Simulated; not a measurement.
Run report: MgGeAs2, single-point calculation

System: MgGeAs2 (4 atoms in the cell).
Method: DFT, PBE, plane waves, PAW, no spin polarisation.

The structure was built on a prototype by a generator; it need not be a known phase. The geometry comes from this level: r2SCAN. It belongs to a series of runs on one base structure; here: scf.occupations = fermi_dirac 0.001. Figures and captions count atoms from 1; the log counts them from 0 in places.

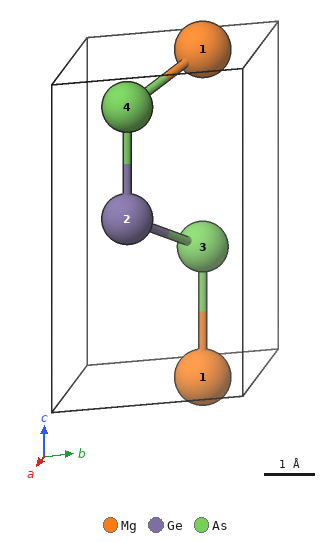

*The input geometry (ball-and-stick view of the cell of the calculation, seen slightly off an axis; atoms are numbered from 1 in the order of the input). An atom can appear more than once, as a periodic image.*

Input file:
```yaml
crystal:
  lattice:
    - [4.1272364105, 0.0, 0.0]
    - [-2.0636182052, 3.574291579, 0.0]
    - [0.0, 0.0, 6.8422511977]
  atoms:
    - { symbol: Mg, position: [0.3333333333, 0.6666666667, -0.0211211256] }
    - { symbol: Ge, position: [0.6666666667, 0.3333333333, 0.5259127467] }
    - { symbol: As, position: [0.3333333333, 0.6666666667, 0.3771917157] }
    - { symbol: As, position: [0.6666666667, 0.3333333333, 0.8680166632] }
kpoints:
  mp_grid: { grid: [6, 6, 4] }
hamiltonian:
  xc: pbe
scf:
  occupations: { method: fermi_dirac, width: 0.001 }
  n_extra_bands: 5
output:
  forces: true
  stress: true
  eigenvalues: true
```

Launch command:
```bash
dft run input.yaml --threads 4 --pin off --max-ram 3686MiB --backend cpu --events-out ev --progress --plain --runs-dir out
```

The program's output:
```
scf.n_extra_bands = 5 over 27 filled bands (N_el = 54.0): the run solves 32 bands
Engine: dft, aarch64-unknown-linux-gnu
Pseudopotentials: kind: paw
Pseudopotential: Mg, paw, valence charge 10, recommended cutoff 420 eV (normal), Mg.paw
Pseudopotential: Ge, paw, valence charge 14, recommended cutoff 420 eV (normal), Ge.paw
Pseudopotential: As, paw, valence charge 15, recommended cutoff 420 eV (normal), As.paw
Functional definition: PBE
  parameter kappa = 0.804
  parameter beta = 0.06672455060314922
  exchange = pbe_x(kappa = kappa, mu = beta*pi^2/3)
  correlation = pbe_c(beta = beta)
Crystal: 4 atoms, lattice volume = 100.937 Å³
Basis set: ecut = 420 eV, 1967 PW (Γ), exchange–correlation on 60×60×96 points (8 copies of the dense FFT grid, shifted against one another)
Bands: 32, of which v1, the nominal top of the filled ones, is band 27 counted from 1 (26 counted from 0)
Symmetry: 6 space group operations
Space group: P3m1 (ITA 156), of the structure as read, at distance tolerance 4.7e-5 Å
k-points: 24 of 144 (time reversal used)
Non-local potential: Mg, projectors of the file, l = 0: 3, l = 1: 2, l = 2: 1
Non-local potential: Ge, projectors of the file, l = 0: 2, l = 1: 2, l = 2: 3, l = 3: 1
Non-local potential: As, projectors of the file, l = 0: 2, l = 1: 2, l = 2: 3, l = 3: 1
PAW form: soft (Blöchl's): semilocal exchange-correlation on the pseudo side does not see the compensation charge
PAW one-centre angular grid: Mg, 110 points (default); XC on 64 Gauss nodes
PAW one-centre angular grid: Ge, 590 points (default); XC on 64 Gauss nodes
PAW one-centre angular grid: As, 590 points (default); XC on 64 Gauss nodes
Initial density: superposition of atomic densities (neutral atoms: chi_scale 0, normalization atom), corrected by the library's trained network
Initial wavefunctions: pseudopotential atomic-orbital guess
Functional: x = pbe(κ = 0.804, μ = 0.2195149727645171), c = pbe(β = 0.06672455060314922)
SCF iter   1: F=—  HF=-15931.693347 eV  |F-HF|=—  |Δ(HF+E_count)|=         —  Δρ=3.27e-3  dr2=7.05e-2  ethr=1.77e-3  ⟨swp⟩=6.2  Hψ=3091  notcnv=0
preconditioner: auto → LDOS  [metal: Δε(μ)=0.000 eV  Ē_g=8.404 eV  σ=0.001 eV  W_gap=0.01  n_scr=22 (ndim 8)  ℏωp=14.8 eV  f_vac=0.091  D(μ)=13.89/eV (n_scr^D=208)  β→1.0]
SCF iter   2: F=—  HF=-15931.683123 eV  |F-HF|=—  |Δ(HF+E_count)|=   1.02e-2  Δρ=3.08e-3  dr2=4.38e-2  ethr=1.31e-4  ⟨swp⟩=2.1  Hψ=1059  notcnv=0  defer=22
SCF iter   3: F=—  HF=-15931.681808 eV  |F-HF|=—  |Δ(HF+E_count)|=   1.32e-3  Δρ=2.41e-3  dr2=3.46e-2  ethr=8.11e-5  ⟨swp⟩=2.0  Hψ=877  notcnv=0  defer=22
SCF iter   4: F=—  HF=-15931.675821 eV  |F-HF|=—  |Δ(HF+E_count)|=   5.99e-3  Δρ=1.86e-3  dr2=1.32e-2  ethr=6.41e-5  ⟨swp⟩=2.8  Hψ=1294  notcnv=0  defer=22
SCF iter   5: F=—  HF=-15931.672550 eV  |F-HF|=—  |Δ(HF+E_count)|=   3.27e-3  Δρ=1.15e-3  dr2=3.35e-3  ethr=2.45e-5  ⟨swp⟩=2.1  Hψ=1398  notcnv=0  defer=22
SCF iter   6: F=—  HF=-15931.672041 eV  |F-HF|=—  |Δ(HF+E_count)|=   5.09e-4  Δρ=7.48e-4  dr2=1.45e-3  ethr=6.21e-6  ⟨swp⟩=2.7  Hψ=1413  notcnv=0  defer=22
SCF iter   7: F=—  HF=-15931.672349 eV  |F-HF|=—  |Δ(HF+E_count)|=   3.08e-4  Δρ=5.50e-4  dr2=1.48e-3  ethr=2.69e-6  ⟨swp⟩=2.7  Hψ=1030  notcnv=0  defer=22
SCF iter   8: F=—  HF=-15931.672165 eV  |F-HF|=—  |Δ(HF+E_count)|=   1.84e-4  Δρ=3.99e-4  dr2=7.27e-4  ethr=2.69e-6  ⟨swp⟩=2.0  Hψ=846  notcnv=0  defer=22
SCF iter   9: F=—  HF=-15931.672057 eV  |F-HF|=—  |Δ(HF+E_count)|=   1.08e-4  Δρ=2.74e-4  dr2=3.71e-4  ethr=1.35e-6  ⟨swp⟩=2.2  Hψ=937  notcnv=0  defer=22
SCF iter  10: F=—  HF=-15931.672055 eV  |F-HF|=—  |Δ(HF+E_count)|=   1.95e-6  Δρ=1.93e-4  dr2=1.47e-4  ethr=6.87e-7  ⟨swp⟩=2.1  Hψ=884  notcnv=0  defer=22
SCF iter  11: F=—  HF=-15931.672055 eV  |F-HF|=—  |Δ(HF+E_count)|=   2.68e-7  Δρ=1.54e-4  dr2=8.52e-5  ethr=2.72e-7  ⟨swp⟩=1.3  Hψ=754  notcnv=0  defer=22
SCF iter  12: F=—  HF=-15931.672094 eV  |F-HF|=—  |Δ(HF+E_count)|=   3.96e-5  Δρ=9.58e-5  dr2=5.87e-5  ethr=1.58e-7  ⟨swp⟩=2.2  Hψ=863  notcnv=0  defer=22
SCF iter  13: F=—  HF=-15931.672094 eV  |F-HF|=—  |Δ(HF+E_count)|=   5.06e-7  Δρ=8.19e-5  dr2=2.85e-5  ethr=1.09e-7  ⟨swp⟩=2.0  Hψ=868  notcnv=0  defer=22
SCF iter  14: F=—  HF=-15931.672095 eV  |F-HF|=—  |Δ(HF+E_count)|=   6.77e-7  Δρ=9.34e-5  dr2=4.16e-5  ethr=5.27e-8  ⟨swp⟩=1.2  Hψ=757  notcnv=0  defer=22
SCF iter  15: F=—  HF=-15931.672094 eV  |F-HF|=—  |Δ(HF+E_count)|=   9.87e-7  Δρ=5.86e-5  dr2=1.74e-5  ethr=5.27e-8  ⟨swp⟩=1.0  Hψ=746  notcnv=0  defer=22
SCF iter  16: F=-15931.672093 eV  HF=-15931.672093 eV  |F-HF|=3.42e-8  |Δ(HF+E_count)|=   6.70e-7  Δρ=3.58e-6  dr2=4.52e-8  ethr=1.85e-10  ⟨swp⟩=8.6  Hψ=3445  notcnv=0
SCF 1 converged in 16 iterations: F = -15931.672093 eV  dr2 = 4.52e-8
  greatest PAW one-centre occupation: 1.000 electrons in one spin orbital (limit 2), on the Mg atom at site 0 (counted from 0), in its partial waves of l = 0
```

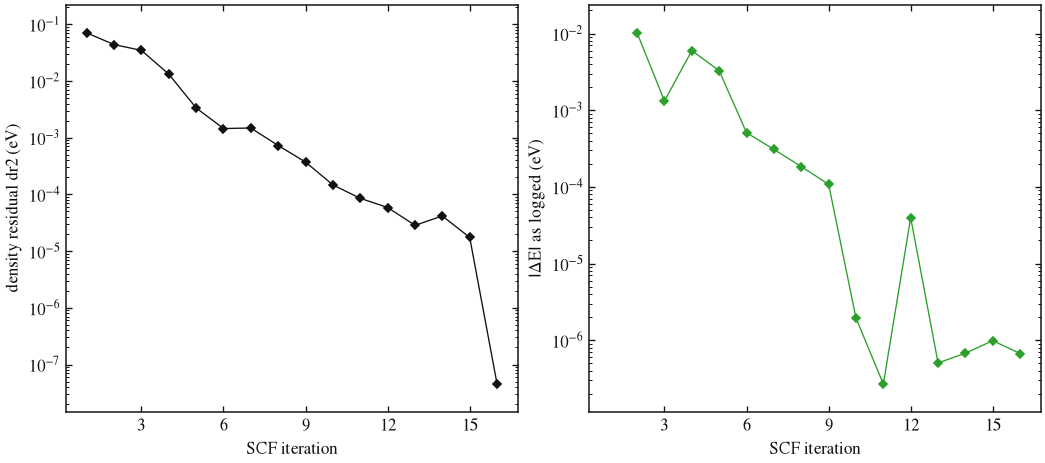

*Convergence of the self-consistent field: density residual dr2 and size of the energy change against the SCF iteration.*

The residual falls almost steadily, with no more than small rises.

```
SCF converged after 16 iterations
Free energy (F): -15931.672093 eV
Harris-Foulkes:  -15931.672093 eV  (|F-HF|=3.42e-8)
Internal energy: -15931.672030 eV  (E = F + TS)
E sigma→0 (E₀):  -15931.672062 eV
Entropy (-TS):   -0.000063 eV (-0.016 meV/atom)
Fermi energy:    6.795285 eV
--- Per-component energies (eV) ---
  E_band       = -1071.559150
  E_kinetic    = 392.869286
  E_local      = -8325.179521  (includes V_loc(G=0)·N_el)
  E_nonlocal   = -827.801402
  E_hartree    = 3911.698031
  E_xc         = -262.558150
  E_vxc        = -259.873388  (∫ρ·V_xc dr)
  E_paw        = -5981.764823  (= ΣΔE_a)
  E_vpaw       = 125.031671  (= ΣTr[D̂ρ^β])
  E_aug_tail   = 0.000341  (compensation charges beyond the density's cutoff)
  E_ewald      = -4838.935791
  E_smearing   = -0.000063  (= −TS)
  E_closure    = 0.000000  (closes the sum)
  Σ components = -15931.672093   (vs F -15931.672093, Δ=0.00e0)
--- Forces (eV/Å), atoms counted from 1 ---
  atom   1  Mg     0.00000000    -0.00000000     0.03817380
  atom   2  Ge    -0.00000000    -0.00000000    -0.15888545
  atom   3  As     0.00000000    -0.00000000    -0.12222744
  atom   4  As    -0.00000000     0.00000000     0.24290941
  max |Σ_I F_I| component: 2.97e-5 eV/Å
--- Stress (GPa, compression-positive) ---
        1.711734      -0.000000      -0.000000
       -0.000000       1.711734       0.000000
       -0.000000       0.000000       2.140439
  P = ⅓ Tr σ = 1.8546 GPa (18.546 kbar)
--- Band table (eV; the first three rows and the last of 24) ---
  k-point 0: bands = ["-68.3108", "-35.0855", "-35.0560", "-35.0560", "-29.1024", "-29.1024", "-29.0218", "-29.0218", "-28.9978", "-27.6080", "-27.5527", "-27.5527", "-27.4326", "-27.4326", "-18.4190", "-18.4190", "-18.3881", "-18.3728", "-18.3728", "-6.0224", "-3.7058", "0.0292", "4.9196", "4.9196", "5.2880", "6.0073", "6.8780", "6.8780", "9.2790", "9.2790", "9.4039", "11.0080"]
  k-point 1: bands = ["-68.3108", "-35.0855", "-35.0560", "-35.0560", "-29.1024", "-29.1024", "-29.0218", "-29.0218", "-28.9978", "-27.6080", "-27.5527", "-27.5527", "-27.4326", "-27.4326", "-18.4190", "-18.4190", "-18.3881", "-18.3728", "-18.3728", "-5.9768", "-3.8744", "0.4392", "4.4715", "4.9517", "4.9517", "6.1820", "6.7959", "6.7959", "9.3137", "9.3137", "10.2303", "10.7028"]
  k-point 2: bands = ["-68.3108", "-35.0855", "-35.0560", "-35.0560", "-29.1024", "-29.1024", "-29.0218", "-29.0218", "-28.9977", "-27.6080", "-27.5527", "-27.5527", "-27.4326", "-27.4326", "-18.4189", "-18.4189", "-18.3881", "-18.3728", "-18.3728", "-5.9266", "-4.0336", "0.9401", "3.7297", "4.9860", "4.9860", "6.2626", "6.7136", "6.7136", "9.3486", "9.3486", "10.3303", "11.5693"]
  k-point 23: bands = ["-68.3107", "-35.0854", "-35.0569", "-35.0567", "-29.1019", "-29.1018", "-29.0220", "-29.0219", "-28.9972", "-27.6075", "-27.5531", "-27.5528", "-27.4326", "-27.4325", "-18.4197", "-18.4152", "-18.3847", "-18.3749", "-18.3745", "-4.0407", "-3.8429", "-1.3686", "2.3307", "2.9226", "4.2597", "4.3741", "5.6556", "7.9355", "9.4898", "10.3009", "11.4746", "11.5527"]
```

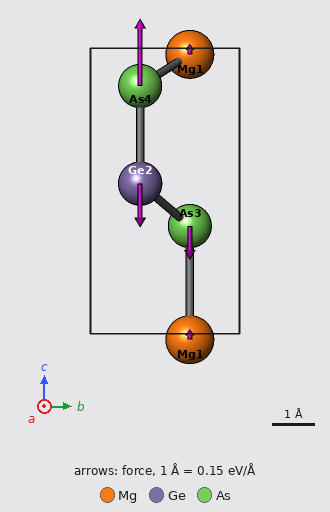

*Forces on the atoms as pink arrows (ball-and-stick view of the cell of the calculation, along the a axis; atoms are numbered from 1 in the order of the input).*

The largest act on As4 (0.24 eV/Å); Ge2 (0.16 eV/Å); As3 (0.12 eV/Å). The geometry is not a stationary point of this energy.

Summary:

| quantity | value |
| --- | --- |
| outcome | converged |
| space group (tolerance 0.01 Å) | P3m1 (156) |
| electrons treated | 54 |
| free energy | −15931.6721 eV |
| Fermi energy | 6.795 eV |
| band gap | none (metallic) |
| pressure | 1.85 GPa |
| largest force (length of the vector) | 0.243 eV/Å |
| hardware | 4 threads of Arm Neoverse N1, 112 GiB of memory available, shared host |
| wall time | 4.7 s (CPU time 17 s) |
| peak memory | 0.4 GiB |

Settings chosen away from the usual ones: scf.occupations = fermi_dirac 0.001.
